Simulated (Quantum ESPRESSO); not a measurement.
# 1T-CdCl2, 1 layer: a series in biaxial strain, part 2 of 7

Aim: how the results for 1T-CdCl2, 1 layer change with biaxial strain.

Quantum ESPRESSO 7.5; plane-wave DFT, PBE, GBRV ultrasoft pseudopotentials.

So far. Step 2 (Variable-cell relaxation of the reference):  The last row is no step: it is a fresh SCF in the final cell with a new plane-wave basis, +1 meV from the row before.

### Step 3. Relaxation with pw.x, -4 %

m0.relax.in reads:

```
&control
  prefix = 'm0.relax'
  outdir = './out'
  pseudo_dir = './pseudo'
  nstep = 40
  forc_conv_thr = 0.0003
  calculation = 'relax'
  tstress = .true.
/
&system
  ibrav = 0
  nat = 3
  ntyp = 2
  ecutwfc = 50
  ecutrho = 250
  occupations = 'smearing'
  smearing = 'fd'
  degauss = 0.002
/
&electrons
  conv_thr = 1e-09
  mixing_beta = 0.4
  electron_maxstep = 120
  mixing_mode = 'plain'
/
&ions
/
ATOMIC_SPECIES
  Cl  35.4500  cl_pbe_v1.4.uspp.F.UPF
  Cd  112.4140  cd_pbe_v1.uspp.F.UPF
CELL_PARAMETERS angstrom
  3.73920436800000 0.00000000000000 0.00000000000000
  -1.86960218400000 3.23824597248000 0.00000000000000
  0.00000000000000 0.00000000000000 16.78885438200000
ATOMIC_POSITIONS crystal
  Cl  0.666666666700 0.333333333300 0.413830310600
  Cd  0.000000000000 0.000000000000 0.500000000000
  Cl  0.333333333300 0.666666666700 0.586169689400
K_POINTS automatic
  12 12 1 0 0 0
```

Command:

```
> OMP_NUM_THREADS=1 mpirun -n 4 pw.x -nk 4 -in m0.relax.in > m0.relax.out
```

The log of the run:

```text
[banner, memory and clock lines left out]
Program PWSCF v.7.5 starts
[citation notice left out]

[...]
Message from routine setup:
[...]
bravais-lattice index     =            0
     lattice parameter (alat)  =       7.0661  a.u.
     unit-cell volume          =    1371.8502 (a.u.)^3
     number of atoms/cell      =            3
     number of atomic types    =            2
     number of electrons       =        26.00
     number of Kohn-Sham states=           17
     kinetic-energy cutoff     =      50.0000  Ry
     charge density cutoff     =     250.0000  Ry
     scf convergence threshold =      1.0E-09
     mixing beta               =       0.4000
     number of iterations used =            8  plain     mixing
     energy convergence thresh.=      1.0E-04
     force convergence thresh. =      3.0E-04
     Exchange-correlation= SLA  PW   PBE  PBE
                           (   1   4   3   4   0   0   0)
     nstep                     =           40

[...]
PseudoPot. # 1 for Cl read from file:
     ./pseudo/cl_pbe_v1.4.uspp.F.UPF
     Pseudo is Ultrasoft + core correction, Zval =  7.0
     Generated by new atomic code, or converted to UPF format
     Using radial grid of  909 points,  6 beta functions with:
                l(1) =   0
                l(2) =   0
                l(3) =   1
                l(4) =   1
                l(5) =   2
                l(6) =   2
     Q(r) pseudized with  8 coefficients,  rinner =    1.300   1.300   1.300
                                                       1.300   1.300

     PseudoPot. # 2 for Cd read from file:
     ./pseudo/cd_pbe_v1.uspp.F.UPF
     Pseudo is Ultrasoft + core correction, Zval = 12.0
     Generated by new atomic code, or converted to UPF format
     Using radial grid of  889 points,  6 beta functions with:
                l(1) =   0
                l(2) =   0
                l(3) =   1
                l(4) =   1
                l(5) =   2
                l(6) =   2
     Q(r) pseudized with  6 coefficients,  rinner =    1.000   1.000   1.000
                                                       1.000   1.000

     atomic species   valence    mass     pseudopotential
     Cl                7.00    35.45000     Cl( 1.00)
     Cd               12.00   112.41400     Cd( 1.00)

     12 Sym. Ops., with inversion, found

[...]
number of k points=    19  Fermi-Dirac smearing, width (Ry)=  0.0020
[...]
Dense  grid:    91509 G-vectors     FFT dimensions: (  36,  36, 160)

     Smooth grid:    65459 G-vectors     FFT dimensions: (  32,  32, 144)

     Initial potential from superposition of free atoms

     starting charge      25.4999, renormalised to      26.0000

     negative rho (up, down):  5.114E-02 0.000E+00
     Starting wfcs are   17 randomized atomic wfcs

     per-process dynamical memory:    67.7 Mb

     Self-consistent Calculation

     iteration #  1     ecut=    50.00 Ry     beta= 0.40
     Davidson diagonalization with overlap
     ethr =  1.00E-02,  avg # of iterations =  5.5

     Threshold (ethr) on eigenvalues was too large:
     Diagonalizing with lowered threshold

     Davidson diagonalization with overlap
     ethr =  1.56E-04,  avg # of iterations =  7.5

     negative rho (up, down):  5.059E-02 0.000E+00

     total energy              =    -181.53406976 Ry
     estimated scf accuracy    <       0.04059110 Ry

     iteration #  2     ecut=    50.00 Ry     beta= 0.40
[...]
negative rho (up, down):  5.018E-02 0.000E+00

[...]
total energy              =    -181.54016248 Ry
     estimated scf accuracy    <       0.00578560 Ry

     iteration #  3     ecut=    50.00 Ry     beta= 0.40
[...]
negative rho (up, down):  4.982E-02 0.000E+00

[...]
total energy              =    -181.54055531 Ry
     estimated scf accuracy    <       0.00143232 Ry

     iteration #  4     ecut=    50.00 Ry     beta= 0.40
[...]
negative rho (up, down):  4.969E-02 0.000E+00

[...]
total energy              =    -181.54066529 Ry
     estimated scf accuracy    <       0.00012419 Ry

     iteration #  5     ecut=    50.00 Ry     beta= 0.40
[...]
negative rho (up, down):  4.970E-02 0.000E+00

[...]
total energy              =    -181.54070647 Ry
     estimated scf accuracy    <       0.00000619 Ry

     iteration #  6     ecut=    50.00 Ry     beta= 0.40
[...]
negative rho (up, down):  4.969E-02 0.000E+00

[...]
total energy              =    -181.54071009 Ry
     estimated scf accuracy    <       0.00000050 Ry

     iteration #  7     ecut=    50.00 Ry     beta= 0.40
[...]
negative rho (up, down):  4.969E-02 0.000E+00

[...]
total energy              =    -181.54071032 Ry
     estimated scf accuracy    <       0.00000006 Ry

     iteration #  8     ecut=    50.00 Ry     beta= 0.40
[...]
negative rho (up, down):  4.968E-02 0.000E+00

[...]
total energy              =    -181.54071035 Ry
     estimated scf accuracy    <       0.00000001 Ry

     iteration #  9     ecut=    50.00 Ry     beta= 0.40
[...]
negative rho (up, down):  4.968E-02 0.000E+00

[...]
total energy              =    -181.54071035 Ry
     estimated scf accuracy    <          1.2E-09 Ry

     iteration # 10     ecut=    50.00 Ry     beta= 0.40
[...]
negative rho (up, down):  4.968E-02 0.000E+00

[...]
End of self-consistent calculation

          k = 0.0000 0.0000 0.0000 (  8105 PWs)   bands (ev):

   -17.7155 -17.1150 -10.3903 -10.3903 -10.1980  -9.8992  -9.8992  -6.7186
    -4.7523  -4.5070  -4.5070  -3.8339  -3.8339   0.3403   2.4454   3.5211
     3.7380

          k = 0.0000 0.0962 0.0000 (  8125 PWs)   bands (ev):

   -17.6813 -17.1108 -10.3734 -10.3715 -10.1755  -9.9081  -9.9018  -6.7406
    -4.7290  -4.6743  -4.5590  -4.0154  -3.8521   0.5485   2.7075   3.5941
     3.8280

[...]
the Fermi energy is    -2.7235 ev

!    total energy              =    -181.54071035 Ry
     estimated scf accuracy    <          2.9E-10 Ry
     smearing contrib. (-TS)   =       0.00000000 Ry
     internal energy E=F+TS    =    -181.54071035 Ry

     The total energy is F=E-TS. E is the sum of the following terms:
     one-electron contribution =    -628.18687908 Ry
     hartree contribution      =     324.13397231 Ry
     xc contribution           =     -58.38413625 Ry
     ewald contribution        =     180.89633266 Ry

     convergence has been achieved in  10 iterations

     negative rho (up, down):  4.968E-02 0.000E+00

     Forces acting on atoms (cartesian axes, Ry/au):

     atom    1 type  1   force =    -0.00000000   -0.00000000   -0.02084144
     atom    2 type  2   force =     0.00000000    0.00000000    0.00000000
     atom    3 type  1   force =     0.00000000    0.00000000    0.02084144

     Total force =     0.029474     Total SCF correction =     0.000058

     Computing stress (Cartesian axis) and pressure

     negative rho (up, down):  4.968E-02 0.000E+00
          total   stress  (Ry/bohr**3)                   (kbar)     P=       16.63
   0.00013159   0.00000000   0.00000000           19.36        0.00        0.00
   0.00000000   0.00013159   0.00000000            0.00       19.36        0.00
   0.00000000  -0.00000000   0.00007598            0.00       -0.00       11.18

     BFGS Geometry Optimization
     Energy error            =      8.7E-04 Ry
     Gradient error          =      2.1E-02 Ry/Bohr

     number of scf cycles    =   1
     number of bfgs steps    =   0

     energy             new  =    -181.5407103545 Ry

     new trust radius        =       0.0208414422 bohr
     new conv_thr            =       0.0000000010 Ry

ATOMIC_POSITIONS (crystal)
Cl               0.6666666667        0.3333333333        0.4131733976
Cd               0.0000000000        0.0000000000        0.5000000000
Cl               0.3333333333        0.6666666667        0.5868266024

[...]
NEW-OLD atomic charge density approx. for the potential

     negative rho (up, down):  4.991E-02 0.000E+00

     per-process dynamical memory:    72.7 Mb

[...]
!    total energy              =    -181.54151683 Ry
[...]
Total force =     0.025269     Total SCF correction =     0.000008
[...]
number of bfgs steps    =   1
[...]
energy             new  =    -181.5415168329 Ry
[...]
WARNING: bfgs curvature condition failed, Theta= 0.933
     new trust radius        =       0.0229255865 bohr
[...]
!    total energy              =    -181.54226228 Ry
[...]
Total force =     0.020730     Total SCF correction =     0.000016
[...]
number of bfgs steps    =   2
[...]
energy             new  =    -181.5422622764 Ry
[...]
new trust radius        =       0.0343883797 bohr
[...]
!    total energy              =    -181.54310798 Ry
[...]
Total force =     0.014075     Total SCF correction =     0.000017
[...]
number of bfgs steps    =   3
[...]
energy             new  =    -181.5431079832 Ry
[...]
new trust radius        =       0.0515825695 bohr
[...]
!    total energy              =    -181.54378014 Ry
[...]
Total force =     0.004408     Total SCF correction =     0.000014
[...]
number of bfgs steps    =   4
[...]
energy             new  =    -181.5437801440 Ry
[...]
new trust radius        =       0.0235178055 bohr
[...]
Self-consistent Calculation

     iteration #  1     ecut=    50.00 Ry     beta= 0.40
     Davidson diagonalization with overlap
     ethr =  1.00E-06,  avg # of iterations =  6.8

     Threshold (ethr) on eigenvalues was too large:
     Diagonalizing with lowered threshold

     Davidson diagonalization with overlap
     ethr =  9.87E-08,  avg # of iterations =  1.8

     negative rho (up, down):  4.965E-02 0.000E+00

     total energy              =    -181.54384943 Ry
     estimated scf accuracy    <       0.00002559 Ry

[...]
iteration #  7     ecut=    50.00 Ry     beta= 0.40
[...]
negative rho (up, down):  4.956E-02 0.000E+00

[...]
End of self-consistent calculation

          k = 0.0000 0.0000 0.0000 (  8105 PWs)   bands (ev):

   -17.5682 -17.0916 -10.3658 -10.3658 -10.2284  -9.9669  -9.9669  -6.8197
    -4.8443  -4.4177  -4.4177  -3.8657  -3.8657   0.0608   2.4497   3.5310
     3.7939

          k = 0.0000 0.0962 0.0000 (  8125 PWs)   bands (ev):

   -17.5363 -17.0842 -10.3535 -10.3500 -10.2074  -9.9744  -9.9695  -6.8285
    -4.8109  -4.5967  -4.4648  -4.0450  -3.8857   0.2538   2.7100   3.6045
     3.8825

[...]
the Fermi energy is    -2.6760 ev

!    total energy              =    -181.54385532 Ry
     estimated scf accuracy    <          4.1E-11 Ry
     smearing contrib. (-TS)   =       0.00000000 Ry
     internal energy E=F+TS    =    -181.54385532 Ry

     The total energy is F=E-TS. E is the sum of the following terms:
     one-electron contribution =    -612.44306449 Ry
     hartree contribution      =     316.23063932 Ry
     xc contribution           =     -58.32656540 Ry
     ewald contribution        =     172.99513525 Ry

     convergence has been achieved in   7 iterations

     negative rho (up, down):  4.956E-02 0.000E+00

     Forces acting on atoms (cartesian axes, Ry/au):

     atom    1 type  1   force =     0.00000000    0.00000000   -0.00008701
     atom    2 type  2   force =    -0.00000000    0.00000000    0.00000000
     atom    3 type  1   force =     0.00000000    0.00000000    0.00008701

     Total force =     0.000123     Total SCF correction =     0.000018
     SCF correction compared to forces is large: reduce conv_thr to get better values

     Computing stress (Cartesian axis) and pressure

     negative rho (up, down):  4.956E-02 0.000E+00
          total   stress  (Ry/bohr**3)                   (kbar)     P=        6.78
   0.00007237  -0.00000000   0.00000000           10.65       -0.00        0.00
   0.00000000   0.00007237  -0.00000000            0.00       10.65       -0.00
   0.00000000  -0.00000000  -0.00000655            0.00       -0.00       -0.96

     Energy error            =      7.5E-05 Ry
     Gradient error          =      8.7E-05 Ry/Bohr

     bfgs converged in   6 scf cycles and   5 bfgs steps
     (criteria: energy <  1.0E-04 Ry, force <  3.0E-04 Ry/Bohr)

     End of BFGS Geometry Optimization

     Final energy             =    -181.5438553185 Ry

     File ./out/m0.relax.bfgs deleted, as requested
Begin final coordinates

ATOMIC_POSITIONS (crystal)
Cl               0.6666666667        0.3333333333        0.4089997566
Cd              -0.0000000000       -0.0000000000        0.5000000000
Cl               0.3333333333        0.6666666667        0.5910002434
End final coordinates

[...]
```

Elapsed: 88 s, on 4 MPI ranks of Arm Neoverse V1, shared host; peak memory 0.64 GiB; 5.9 min of CPU time.

Relaxation path:

```
step  energy less that of the first step (eV)  largest force (eV/Å)
   1                                   0.0000                0.5359
   2                                  -0.0110                0.4594
   3                                  -0.0211                0.3769
   4                                  -0.0326                0.2559
   5                                  -0.0418                0.0801
   6                                  -0.0428                0.0022
```

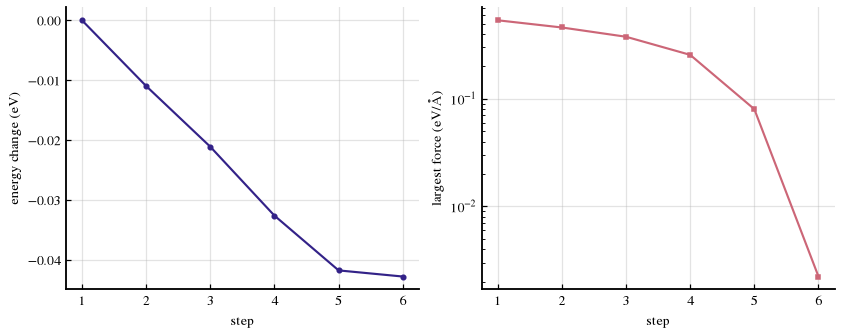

Energy and largest force along the relaxation.

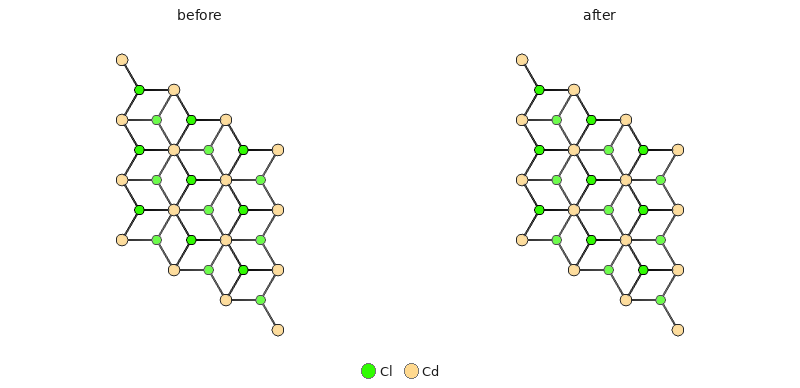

The structure before and after the relaxation, drawn at the same scale.

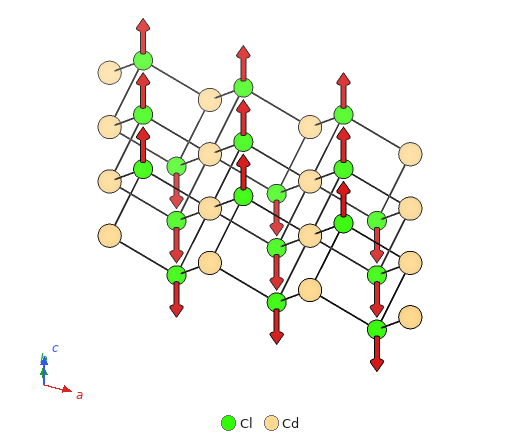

Displacements in the relaxation, exaggerated; the longest in the cell stands for 0.08 Å. 3×3×1 cells are drawn. Some periodic images of atoms are drawn too.

The atoms that moved most (Å):

```
atom     dx     dy      dz  length
 Cl1  0.000  0.000  -0.081   0.081
 Cl3  0.000  0.000   0.081   0.081
```

Final coordinates:

```xyz
3
Lattice="3.7392 0.0000 0.0000 -1.8696 3.2382 0.0000 0.0000 0.0000 16.7889" Properties=species:S:1:pos:R:3
Cl    1.8696    1.0794    6.8666
Cd    0.0000    0.0000    8.3944
Cl    0.0000    2.1588    9.9222
```

The relaxation lowers the energy by 14 meV an atom.

Numbers from this step:

```
free energy  : -2470.0300 eV
Fermi energy : -2.676 eV
```

(Part 2 of 7 ends here.)

[Logs are printed without paths, hosts, clocks, repeated set-up lines and the standing remarks that a program may print on its own settings, such as how far it seeks lower states.]

[Hosts, paths, dates, database ids (printed as entryN), source tags and the programs' standing remarks are cut or masked in the printed files.]

[Maps of the electrostatic potential energy from the unnamed code leave out the sawtooth potential of an applied field or a dipole correction, so their vacuum need not be flat; planar profiles and work functions include it.]
